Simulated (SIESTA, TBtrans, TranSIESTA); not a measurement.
# 4 layers of MgO(001) between Au(100) leads (partly relaxed at zero bias, lead layers held): electron transport, part 2 of 4

Which level of theory is enough for the transmission of 4 layers of MgO(001) between Au(100) leads (partly relaxed at zero bias, lead layers held)? The current runs along the third cell vector; the first and last atoms are layers of the leads.

SIESTA 5.4.2, TranSIESTA 5.4.2 and TBtrans 5.4.2; PBE, numerical atomic orbitals (DZP), PseudoDojo norm-conserving files converted to PSML; periodic bulk run (the session's first sound run).

So far. Step 2 (Relaxation with the leads held): One of the self-consistent cycles on the way hit its cap; the geometry one move past that of the least force is carried on. Step 3 (The electrode): SIESTA lists orbital radii in bohr. The longest on the lead's atoms, 6.13 bohr, is 3.24 Å, so two such orbitals overlap up to 6.49 Å; the nearest atoms of layers two apart are 10.63 Å apart. The projectors of the pseudopotentials let the Hamiltonian reach a little farther than the overlap.

## Step 4: Self-consistent junction, 0 V

This step: PBE, numerical atomic orbitals (DZP), PseudoDojo norm-conserving files converted to PSML; open system by non-equilibrium Green functions (TranSIESTA 5.4.2).

System of this step: 4 layers of MgO(001) between Au(100) leads as built, then partly relaxed. The cell holds 20 atoms: 12 Au, 4 O and 4 Mg. Its edges and angles: a = 2.949 Å, b = 2.949 Å, c = 34.495 Å, α = 90.0°, β = 90.0°, γ = 90.0°. Regions: left electrode layer, 4 atoms (4 Au); scattering region, 12 atoms (4 Au, 4 O and 4 Mg); right electrode layer, 4 atoms (4 Au). The structure's axis is c.

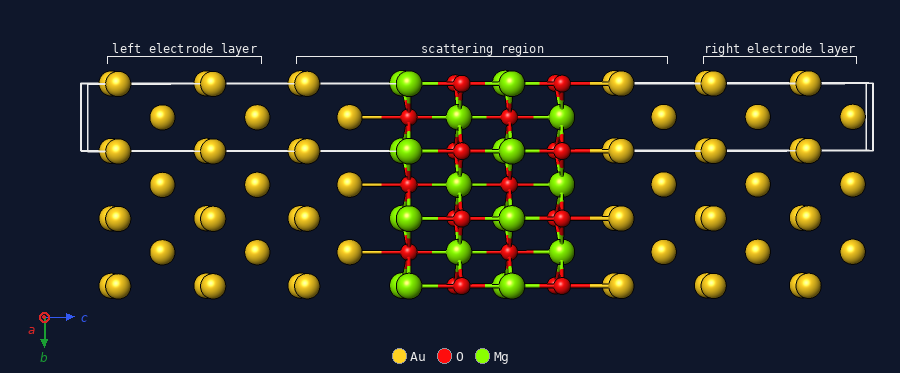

The cell of this step (gold yellow, oxygen red, magnesium green). 1×3×1 cells are drawn. Some periodic images of atoms are drawn too.

The scattering region is made self-consistent with the leads attached; the density comes from a contour in the complex plane, and the charge is free to flow in or out.

File DEV.fdf:

```
SystemLabel DEV
NumberOfAtoms 20
NumberOfSpecies 3
%block ChemicalSpeciesLabel
  1 79 Au
  2 8 O
  3 12 Mg
%endblock ChemicalSpeciesLabel
LatticeConstant 1.0 Ang
%block LatticeVectors
  2.948635 0.000000 0.000000
  0.000000 2.948635 0.000000
  0.000000 0.000000 34.495000
%endblock LatticeVectors
AtomicCoordinatesFormat Ang
%block AtomicCoordinatesAndAtomicSpecies
  0.000000 0.000000 1.042500 1
  1.474318 1.474318 3.127500 1
  0.000000 0.000000 5.212500 1
  1.474318 1.474318 7.297500 1
  0.000002 0.000002 9.343119 1
  1.474317 1.474317 11.353540 1
  1.474319 1.474319 13.956898 2
  0.000007 0.000007 13.821785 3
  0.000004 0.000004 16.135297 2
  1.474318 1.474317 16.155972 3
  1.474313 1.474313 18.361932 2
  0.000002 0.000002 18.334854 3
  0.000002 0.000002 20.541870 2
  1.474322 1.474322 20.671877 3
  0.000002 0.000002 23.141924 1
  1.474321 1.474321 25.152017 1
  0.000000 0.000000 27.197500 1
  1.474318 1.474318 29.282500 1
  0.000000 0.000000 31.367500 1
  1.474318 1.474318 33.452500 1
%endblock AtomicCoordinatesAndAtomicSpecies
XC.Functional GGA
XC.Authors PBE
PAO.BasisSize DZP
PAO.EnergyShift 0.01 Ry
PAO.SplitNorm 0.15
Mesh.Cutoff 300 Ry
ElectronicTemperature 300 K
Spin non-polarized
MaxSCFIterations 200
SCF.MustConverge true
SCF.DM.Tolerance 0.002
SCF.H.Tolerance 0.03 eV
TS.SCF.DM.Tolerance 0.0001
TS.SCF.H.Tolerance 2.205e-04 Ry
SCF.Mixer.Method Pulay
SCF.Mixer.Weight 0.05
SCF.Mixer.History 10
WriteMullikenPop 1
%block kgrid.MonkhorstPack
  10 0 0 0.0
  0 10 0 0.0
  0 0 2 0.0
%endblock kgrid.MonkhorstPack
%block TS.Elecs
  Left
  Right
%endblock TS.Elecs
%block TS.Elec.Left
  HS ELEC.TSHS
  DM-init bulk
  chemical-potential Left
  semi-inf-direction -A3
  electrode-position 1
  bulk true
  Eta 0.0001 eV
  Out-of-core true
  tbt.Out-of-core false
%endblock TS.Elec.Left
%block TS.Elec.Right
  HS ELEC.TSHS
  DM-init bulk
  chemical-potential Right
  semi-inf-direction +A3
  electrode-position end -1
  bulk true
  Eta 0.0001 eV
  Out-of-core true
  tbt.Out-of-core false
%endblock TS.Elec.Right
%block TS.ChemPots
  Left
  Right
%endblock TS.ChemPots
%block TS.ChemPot.Left
  mu V/2
  contour.eq
    begin
      C-Left
      T-Left
    end
%endblock TS.ChemPot.Left
%block TS.Contour.C-Left
  part circle
  from -130.0 eV + V/2 to -10 kT + V/2
  points 40
  method g-legendre
%endblock TS.Contour.C-Left
%block TS.Contour.T-Left
  part tail
  from prev to inf
  points 10
  method g-fermi
%endblock TS.Contour.T-Left
%block TS.ChemPot.Right
  mu -V/2
  contour.eq
    begin
      C-Right
      T-Right
    end
%endblock TS.ChemPot.Right
%block TS.Contour.C-Right
  part circle
  from -130.0 eV - V/2 to -10 kT - V/2
  points 40
  method g-legendre
%endblock TS.Contour.C-Right
%block TS.Contour.T-Right
  part tail
  from prev to inf
  points 10
  method g-fermi
%endblock TS.Contour.T-Right
TS.Elecs.Neglect.Principal true
TS.Contours.Eq.Pole 2.5 eV
%block TS.Contours.nEq
  neq
%endblock TS.Contours.nEq
%block TS.Contour.nEq.neq
  part line
  from -|V|/2 - 5 kT to |V|/2 + 5 kT
  delta 0.02 eV
  method mid-rule
%endblock TS.Contour.nEq.neq
Diag.ParallelOverK true
SaveElectrostaticPotential true
DM.UseSaveDM true
SolutionMethod transiesta
TS.Voltage 0 eV
TS.SCF.dQ.Converge false
TS.Contours.nEq.Eta 0.005 eV
```

The run is started by

```
$ OMP_NUM_THREADS=1 mpirun -n 8 siesta DEV.fdf > dzp.scf0.out
```

Log:

```text
[set-up: chosen lines alone; mixer, timer, moment and ruler lines and repeats of a warning are left out throughout]
                           *  WELCOME TO SIESTA  *
reinit: Reading from file DEV.fdf
reinit: System Label: DEV
Semicore shell(s) with  8 electrons included in the valence for Au
Semicore shell(s) with  8 electrons included in the valence for Mg
# WARNING: This information might be incomplete!
siesta: System type = bulk
initatomlists: Number of atoms, orbitals, and projectors:     20   316   384
redata: Spin configuration                          = none
redata: Mesh Cutoff                                 =   300.0000 Ry
redata: Max. number of SCF Iter                     =      200
Total number of electrons:   292.000000
siesta: k-grid: Number of k-points = 116
Electrode: Left has very few k-points in the semi-infinite direction, at least 20 is recommended.
ts: Voltage                                         =    0.0000 Volts
ts: Electronic temperature                          =  300.000000 K
ts: Solution method                                 =    BTD
ts:           >> Electrodes <<
ts: >> Left
ts:   Semi-infinite direction for electrode         = negative wrt. E3
ts:   Chemical shift                                =    0.000000 eV
ts:   Electronic temperature                        =  300.000000 K
ts:   Bulk H, S in electrode region                 =    T
ts: >> Right
ts:   Semi-infinite direction for electrode         = positive wrt. E3
ts:   Chemical shift                                =    0.000000 eV
ts:   Electronic temperature                        =  300.000000 K
ts:   Bulk H, S in electrode region                 =    T
ts:            >> Residual contour <<
ts:    Number of poles                              =   16
ts:          >> Equilibrium contour <<
 Left principal cell is perfect!
 Right principal cell is perfect!
Attempting to read DM, EDM from TSDE file... Failed...
Attempting to read DM from file... Failed...
transiesta: Initialization run using siesta
InitMesh: MESH = 32 x 32 x 360 = 368640
InitMesh: Mesh cutoff (required, used) =   300.000   301.020 Ry
[...]
iscf     Eharris(eV)        E_KS(eV)     FreeEng(eV)     dDmax    Ef(eV) dHmax(eV)
   scf:    1   -55916.137462   -56403.442725   -56403.453891  1.722551  0.177332220.701413
   scf:    2   -50102.172024   -54701.286135   -54701.318186  4.850134  4.244471636.580187
   scf:    3   -56248.563496   -56590.430798   -56590.448329  5.002832 -0.255205 81.596274
   scf:    4   -56627.062784   -56615.988126   -56616.006941  0.240731 -0.157276 39.827766
   scf:    5   -56619.301583   -56622.384305   -56622.403229  0.095099 -0.204821 26.704852
   scf:    6   -56637.620236   -56632.233401   -56632.246293  0.126173 -0.395199 17.731690
   scf:    7   -56629.086838   -56636.788338   -56636.797540  0.332295 -1.247986 55.789745
   scf:    8   -56648.258355   -56648.443651   -56648.456936  0.265607 -2.002884  5.652307
   scf:    9   -56649.093357   -56648.868147   -56648.881083  0.062231 -2.218861  4.596247
   scf:   10   -56648.911341   -56648.899406   -56648.912429  0.024316 -2.251983  4.126792
   scf:   11   -56648.993442   -56648.966090   -56648.979354  0.013599 -2.231016  0.831115
   scf:   12   -56648.909341   -56648.960670   -56648.974153  0.026413 -2.285381  1.364842
   scf:   13   -56648.977297   -56648.977228   -56648.990533  0.011706 -2.279803  1.294989
   scf:   14   -56648.965451   -56648.981952   -56648.995342  0.017003 -2.247341  1.393242
   scf:   15   -56648.984653   -56648.983844   -56648.997270  0.003903 -2.250417  1.124394
   scf:   16   -56648.988533   -56648.986578   -56648.999984  0.002270 -2.254941  0.676679
   scf:   17   -56648.988135   -56648.987814   -56649.001177  0.002517 -2.263653  0.138971
   scf:   18   -56648.988219   -56648.988061   -56649.001419  0.001272 -2.260842  0.055956
   scf:   19   -56648.988140   -56648.988116   -56649.001460  0.000855 -2.262182  0.024264
SCF Convergence by DM+H criterion
max |DM_out - DM_in|         :     0.0008554848
max |H_out - H_in|      (eV) :     0.0242636914
SCF cycle converged after 19 iterations
[...]
*  WELCOME TO TRANSIESTA  *
[...]
transiesta: Initializing bulk DM in electrodes.
[...]
transiesta: Charge distribution, target =    292.00000
Total charge                  [Q]  :    292.01395
Device                        [D]  :    139.42585
Left                          [E1] :    75.42801
Left                 / device [C1] :     0.58015
Right                         [E2] :    75.42801
Right                / device [C2] :     0.57993
Other                         [O]  :      0.57199
Excess charge                [dQ]  :  1.39467E-02
ts-q:         D        E1        C1        E2        C2         dQ
ts-q:   139.544    75.428     0.703    75.428     0.699  0.374E+00
[...]
iscf     Eharris(eV)        E_KS(eV)     FreeEng(eV)     dDmax    Ef(eV) dHmax(eV)
ts-scf:    1   -66428.387488   -66426.170219   -66426.170219  0.118830 -2.262182  6.338194
ts-q:   139.242    75.428     0.571    75.428     0.595 -0.164E+00
ts-scf:    2   -66413.599578   -66421.204793   -66421.204793  0.211985 -2.262182  7.379833
[... further lines left out ...]
ts-q:   139.413    75.428     0.585    75.428     0.586  0.110E-01
ts-scf:    7   -66422.294181   -66422.199357   -66422.199357  0.004110 -2.262182  0.318447
ts-q:   139.429    75.428     0.587    75.428     0.585  0.288E-01
ts-scf:    8   -66422.491152   -66422.351127   -66422.351127  0.007842 -2.262182  0.435099
ts-q:   139.425    75.428     0.587    75.428     0.585  0.255E-01
ts-scf:    9   -66422.350144   -66422.349943   -66422.349943  0.001324 -2.262182  0.274737
ts-q:   139.399    75.428     0.573    75.428     0.578 -0.229E-01
ts-scf:   10   -66421.554044   -66421.956762   -66421.956762  0.017607 -2.262182  1.108193
ts-q:   139.409    75.428     0.580    75.428     0.583  0.152E-03
ts-scf:   11   -66422.479933   -66422.222582   -66422.222582  0.007303 -2.262182  0.530081
ts-q:   139.412    75.428     0.583    75.428     0.585  0.844E-02
ts-scf:   12   -66422.400760   -66422.313074   -66422.313074  0.002705 -2.262182  0.322635
ts-q:   139.416    75.428     0.584    75.428     0.585  0.129E-01
ts-scf:   13   -66422.378286   -66422.346497   -66422.346497  0.001683 -2.262182  0.166783
ts-q:   139.418    75.428     0.585    75.428     0.585  0.171E-01
ts-scf:   14   -66422.429943   -66422.389076   -66422.389076  0.001648 -2.262182  0.016124
ts-q:   139.421    75.428     0.587    75.428     0.586  0.216E-01
ts-scf:   15   -66422.475959   -66422.433504   -66422.433504  0.001740 -2.262182  0.137286
ts-q:   139.419    75.428     0.586    75.428     0.585  0.179E-01
ts-scf:   16   -66422.355869   -66422.394048   -66422.394048  0.001376 -2.262182  0.012032
ts-q:   139.419    75.428     0.585    75.428     0.585  0.176E-01
ts-scf:   17   -66422.386758   -66422.390339   -66422.390339  0.000132 -2.262182  0.000960
ts-q:   139.419    75.428     0.586    75.428     0.585  0.176E-01
ts-scf:   18   -66422.389562   -66422.389962   -66422.389962  0.000039 -2.262182  0.001373
SCF Convergence by DM+H criterion
max |DM_out - DM_in|         :     0.0000389911
max |H_out - H_in|      (eV) :     0.0013730656
     Q(TS) - Q(dev)          :     0.0176412709
SCF cycle converged after 18 iterations
[...]
siesta: E_KS(eV) =           -56648.9568
[...]
Max    1.116357    constrained
[...]
Max    1.116357    constrained
[...]
transiesta: Charge distribution, target =    292.00000
Total charge                  [Q]  :    292.01764
Device                        [D]  :    139.41869
Left                          [E1] :    75.42801
Left                 / device [C1] :     0.58550
Right                         [E2] :    75.42801
Right                / device [C2] :     0.58544
Other                         [O]  :      0.57199
Excess charge                [dQ]  :  1.76413E-02
[...]
siesta: Final energy (eV):
siesta:  Band Struct. =   -9621.995532
siesta:       Kinetic =   18769.112172
siesta:       Hartree =   19267.980232
siesta:         Edftu =       0.000000
siesta:       Eso     =       0.000000
siesta:    Ext. field =       0.000000
siesta:         Exch. =   -9255.956752
siesta:         Corr. =    -570.892930
siesta:     Bulk bias =       0.000000
siesta:   Exch.-corr. =   -9826.849682
siesta:  Ion-electron =  -59186.534966
siesta:       Ion-ion =  -25672.664552
siesta:       Ekinion =       0.000000
siesta: D3 dispersion =       0.000000
siesta:         Total =  -56648.956797
ts:         E-dN  =       0.000000
ts:     Band Stru =   -4523.619171
ts:       Kinetic =    9535.155920
ts:      Ion-elec =  -59726.011880
ts:         Total =  -66422.389962
siesta:         Fermi =      -2.262182
siesta: Atomic forces (eV/Ang):
siesta:      1    0.000002    0.000002   -0.000044
siesta:      2   -0.000001   -0.000001   -0.007275
siesta:      3    0.000002    0.000002   -0.023479
siesta:      4   -0.000009   -0.000009    0.920490
siesta:      5    0.000004    0.000004   -1.112681
siesta:      6    0.000008    0.000007   -0.030833
siesta:      7    0.000037    0.000038   -0.271560
siesta:      8   -0.000077   -0.000078    0.587015
siesta:      9   -0.000030   -0.000033    0.061441
siesta:     10    0.000022    0.000030   -0.089051
siesta:     11    0.000061    0.000064   -0.076065
siesta:     12   -0.000042   -0.000045    0.098011
siesta:     13    0.000019    0.000020    0.259678
siesta:     14   -0.000043   -0.000044   -0.590786
siesta:     15    0.000004    0.000003    0.024088
siesta:     16    0.000011    0.000011    1.116357
siesta:     17   -0.000012   -0.000012   -0.922316
siesta:     18   -0.000000   -0.000000    0.022768
siesta:     19    0.000002    0.000002    0.007275
siesta:     20   -0.000000   -0.000000    0.000045
siesta: ----------------------------------------
siesta:    Tot   -0.000044   -0.000042   -0.026923
[...]
WARNING: BASIS_ENTHALPY and BASIS_HARRIS_ENTHALPY files are deprecated. They will be removed in future releases.
[...]
Mulliken Atomic Populations:
Atom #   charge [q] valence [e]  Species
     1    -0.000000   19.000000  Au
     2     0.000000   19.000000  Au
     3     0.000399   18.999601  Au
     4    -0.007156   19.007156  Au
     5     0.006109   18.993891  Au
     6     0.032818   18.967182  Au
     7    -0.782599    6.782599  O
     8     0.739487    9.260513  Mg
     9    -0.894987    6.894987  O
    10     0.895241    9.104759  Mg
    11    -0.894036    6.894036  O
    12     0.894816    9.105184  Mg
    13    -0.780930    6.780930  O
    14     0.741125    9.258875  Mg
    15     0.032868   18.967132  Au
    16     0.005931   18.994069  Au
    17    -0.007117   19.007117  Au
    18     0.000390   18.999610  Au
    19    -0.000000   19.000000  Au
    20     0.000000   19.000000  Au
--------------------
 Total    -0.017641
[...]
Job completed
Job completed
```

Elapsed: 1.8 min, on 8 MPI ranks of Arm Neoverse V2, shared host; peak memory 1.6 GiB.

Numbers from this step:

| Property | Result |
| --- | --- |
| orbitals | 316 |
| excess charge of the open region | 0.0176 e |

The potential energy less E_F, planar mean oscillates, so the rows of the table below give means over windows of 2.16 Å about each position, cut where the curve ends. Its first 14 maxima inside the range that stand out by 2 % of the span (Å: eV): 2.1: -0.920, 4.2: -0.892, 6.2: -0.742, 8.2: -1.17, 10.3: -1.54, 12.6: 0.947, 15.0: 1.28, 17.2: 0.603, 19.5: 1.30, 21.8: 0.960, 24.1: -1.54, 26.2: -1.01, 28.3: -0.742, 30.3: -0.892. Its first 14 minima: 1.1: -25.6, 3.1: -25.3, 5.2: -25.4, 7.3: -25.3, 9.4: -25.4, 11.3: -25.4, 13.9: -17.9, 16.2: -17.7, 18.3: -17.7, 20.6: -17.9, 23.1: -25.4, 25.1: -25.4, 27.1: -24.9, 29.3: -25.4.

Electrostatic, planar mean. The potential energy less E_F, planar mean by z; means over each step:

```tsv
z (Å)	potential energy less E_F, planar mean (eV)
1.08	-11.5
3.24	-11.5
5.40	-11.4
7.56	-11.5
9.72	-12.0
11.88	-10.4
14.04	-6.54
16.20	-6.29
18.36	-6.26
20.52	-6.58
22.68	-10.6
24.84	-11.9
27.00	-11.4
29.16	-11.4
31.32	-11.5
33.48	-12.4
```

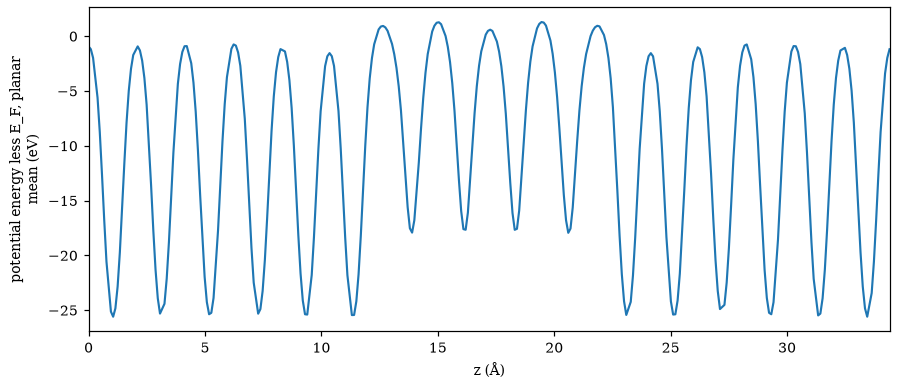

Potential energy less E_F, planar mean, plotted against z.

The open region is not held to a fixed charge; it ends 0.018 electron over neutrality, which is small. The largest force on an atom between the electrode layers and over 3 Å from them is 0.59 eV/Å.

(Part 2 of 4 ends here.)

[Logs are printed without paths, hosts, clocks, repeated set-up lines and the standing remarks that a program may print on its own settings, such as how far it seeks lower states.]

[Hosts, paths, dates, database ids (printed as entryN), source tags and the programs' standing remarks are cut or masked in the printed files.]

[The hand estimate by Mott's formula is printed only where it lies within 25 % of the full integral.]
